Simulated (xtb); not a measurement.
**GFN2-xTB run of CH6BGaSSi (SMILES [GaH2][CH]1[SiH2]BS1)**

Aim: the energy change on altering one bond length of CH6BGaSSi at GFN2-xTB, from 2 runs. 

The calculation is run with xtb 6.7.1.

19 further runs of the same task are left out: 19 set aside as unsound or not needed.

### Step 1. The molecule

CH6BGaSSi: 11 atoms, total charge 0, spin state singlet. SMILES: `[GaH2][CH]1[SiH2]BS1`. The shape comes from GFN2-xTB, which is rough for such elements, and wasn't checked as a minimum.

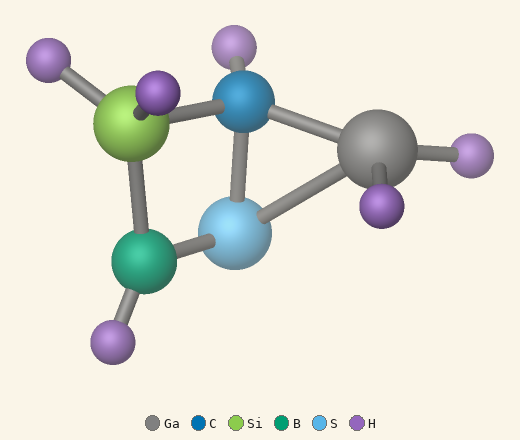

Viewed from a chosen angle; gallium grey, carbon blue, silicon green, boron teal, sulfur blue, hydrogen purple.

### Step 2. Energy and gradient at GFN2-xTB

Contents of struc.tmol:

```
$coord
     -1.903823481515      3.098376056675     -0.695079063160  ga
     -0.776866409834      0.395236218965      1.677944517839  c
      2.502772176716     -1.091354631494      1.019280477101  si
      0.587100112399     -2.837612748738     -1.634688686846  b
     -2.428354761928     -1.748431302288     -0.672421246926  s
     -4.653148225711      4.153447946576     -0.748841771405  h
     -0.136835068684      3.729828041219     -2.984482263144  h
     -1.623936145197      0.104312882079      3.537812969696  h
      3.212987946134     -2.495232169478      3.311556060794  h
      4.396561212509      0.894728628227      0.535567280980  h
      0.823542645112     -4.203298921744     -3.346629377667  h
$end
```

The run is started by

```
xtb --gfn 2 --grad --json -- struc.tmol | tee run.log
```

Output:

```text
* xtb version 6.7.1
[...]
          :  # basis functions                  44          :
[...]
          :  # electrons                        26          :
[...]
          :  Hamiltonian                  GFN2-xTB          :
[...]
          :  net charge                          0          :
          :  unpaired electrons                  0          :
[...]
   *** convergence criteria satisfied after 15 iterations ***
[...]
         ::                     SUMMARY                     ::
         :::::::::::::::::::::::::::::::::::::::::::::::::::::
         :: total energy             -12.549895700209 Eh    ::
         :: gradient norm              0.000619496334 Eh/a0 ::
         :: HOMO-LUMO gap              2.552059994641 eV    ::
         ::.................................................::
         :: SCC energy               -12.643325634048 Eh    ::
         :: -> isotropic ES            0.045548656809 Eh    ::
         :: -> anisotropic ES         -0.001347970438 Eh    ::
         :: -> anisotropic XC         -0.000306401673 Eh    ::
         :: -> dispersion             -0.009350463860 Eh    ::
         :: repulsion energy           0.093429933838 Eh    ::
         :: add. restraining           0.000000000000 Eh    ::
         :: total charge              -0.000000000000 e     ::
         :::::::::::::::::::::::::::::::::::::::::::::::::::::
[...]
        13        2.0000           -0.3795378             -10.3277 (HOMO)
        14                         -0.2857513              -7.7757 (LUMO)
[...]
     #   Z          covCN         q      C6AA      α(0)
     1  31 ga       3.445     0.081   216.684    33.011
     2   6 c        3.614    -0.171    24.404     7.129
     3  14 si       4.075     0.425    98.531    18.981
     4   5 b        2.781     0.194    18.376     7.167
     5  16 s        2.992    -0.177   148.541    20.513
     6   1 h        0.903    -0.066     4.512     3.323
     7   1 h        0.901    -0.098     5.501     3.670
     8   1 h        0.924     0.039     2.463     2.454
     9   1 h        0.916    -0.081     4.929     3.472
    10   1 h        0.915    -0.069     4.592     3.352
    11   1 h        0.940    -0.078     4.851     3.443
[...]
molecular dipole:
                 x           y           z       tot (Debye)
 q only:        1.215      -0.688       0.328
   full:        0.649      -0.265       0.226       1.873
molecular quadrupole (traceless):
[...]
          | TOTAL ENERGY              -12.549895700209 Eh   |
          | GRADIENT NORM               0.000619496334 Eh/α |
          | HOMO-LUMO GAP               2.552059994641 eV   |
           -------------------------------------------------
[...]
```

Standard error:

```text
normal termination of xtb
```

Run time: 0.048 s. Hardware: 1 thread of Intel Xeon Platinum 8488C (Sapphire Rapids), shared host.

### Step 3. The distorted shape at the same level

Contents of start.xyz:

```xyz
11

Ga    -1.147720     1.589467    -0.186092
C     -0.551360     0.159027     1.069658
Si     1.184150    -0.627643     0.721108
B      0.170420    -1.551723    -0.683312
S     -1.425290    -0.975353    -0.174102
H     -2.602600     2.147787    -0.214542
H     -0.072410     1.973740    -1.579320
H     -0.999610     0.005077     2.053858
H      1.559980    -1.370543     1.934128
H      2.186300     0.423347     0.465138
H      0.295540    -2.274413    -1.589232
```

The run is started by

```
xtb start.xyz --json --gfn 2 --grad --parallel 1 > xtb.out 2> xtb.err
```

Output:

```text
* xtb version 6.7.1
[...]
          :  # basis functions                  44          :
[...]
          :  # electrons                        26          :
[...]
          :  Hamiltonian                  GFN2-xTB          :
[...]
          :  net charge                          0          :
          :  unpaired electrons                  0          :
[...]
   *** convergence criteria satisfied after 14 iterations ***
[...]
         ::                     SUMMARY                     ::
         :::::::::::::::::::::::::::::::::::::::::::::::::::::
         :: total energy             -12.543257319547 Eh    ::
         :: gradient norm              0.034094703661 Eh/a0 ::
         :: HOMO-LUMO gap              2.562760060752 eV    ::
         ::.................................................::
         :: SCC energy               -12.633403919388 Eh    ::
         :: -> isotropic ES            0.044931511147 Eh    ::
         :: -> anisotropic ES         -0.000503020058 Eh    ::
         :: -> anisotropic XC          0.000206803332 Eh    ::
         :: -> dispersion             -0.009450018812 Eh    ::
         :: repulsion energy           0.090146599841 Eh    ::
         :: add. restraining           0.000000000000 Eh    ::
         :: total charge              -0.000000000000 e     ::
         :::::::::::::::::::::::::::::::::::::::::::::::::::::
[...]
        13        2.0000           -0.3800215             -10.3409 (HOMO)
        14                         -0.2858418              -7.7782 (LUMO)
[...]
     #   Z          covCN         q      C6AA      α(0)
     1  31 Ga       3.232     0.110   215.939    32.954
     2   6 C        3.614    -0.172    24.413     7.131
     3  14 Si       4.075     0.426    98.508    18.979
     4   5 B        2.781     0.194    18.384     7.169
     5  16 S        2.992    -0.177   148.559    20.514
     6   1 H        0.903    -0.056     4.258     3.228
     7   1 H        0.688    -0.140     7.782     4.445
     8   1 H        0.924     0.041     2.441     2.443
     9   1 H        0.916    -0.080     4.921     3.470
    10   1 H        0.915    -0.067     4.547     3.335
    11   1 H        0.940    -0.078     4.829     3.436
[...]
molecular dipole:
                 x           y           z       tot (Debye)
 q only:        1.093      -0.732       0.482
   full:        0.464      -0.326       0.439       1.823
molecular quadrupole (traceless):
[...]
          | TOTAL ENERGY              -12.543257319547 Eh   |
          | GRADIENT NORM               0.034094703661 Eh/α |
          | HOMO-LUMO GAP               2.562760060752 eV   |
           -------------------------------------------------
[...]
```

Standard error:

```text
normal termination of xtb
```

Wall time 0.043 s (1 thread of Intel Xeon Platinum 8488C (Sapphire Rapids), shared host).

### Step 4. Summary of results

At GFN2-xTB:

| quantity | value |
| --- | --- |
| first shape: total energy | -12.54990 Eh |
| first shape: dipole moment | 1.87 D |
| first shape: HOMO energy | -10.33 eV |
| first shape: LUMO energy | -7.78 eV |
| first shape: HOMO–LUMO gap | 2.55 eV |
| first shape: dispersion energy | -24.55 kJ/mol |
| first shape: largest force on an atom | 0.016 eV/Å |
| first shape: mean polarisability (D4 model) | 106.5 bohr³ |
| distorted shape: total energy | -12.54326 Eh |
| distorted shape: dipole moment | 1.82 D |
| distorted shape: HOMO energy | -10.34 eV |
| distorted shape: LUMO energy | -7.78 eV |
| distorted shape: HOMO–LUMO gap | 2.56 eV |
| distorted shape: dispersion energy | -24.81 kJ/mol |
| distorted shape: largest force on an atom | 1.263 eV/Å |
| distorted shape: mean polarisability (D4 model) | 107.1 bohr³ |
| energy change with the Ga1–H7 bond stretched from 1.566 to 1.801 Å | 0.181 eV |

With the Ga1–H7 bond stretched from 1.566 to 1.801 Å the energy rises by 0.18 eV (4.2 kcal/mol).
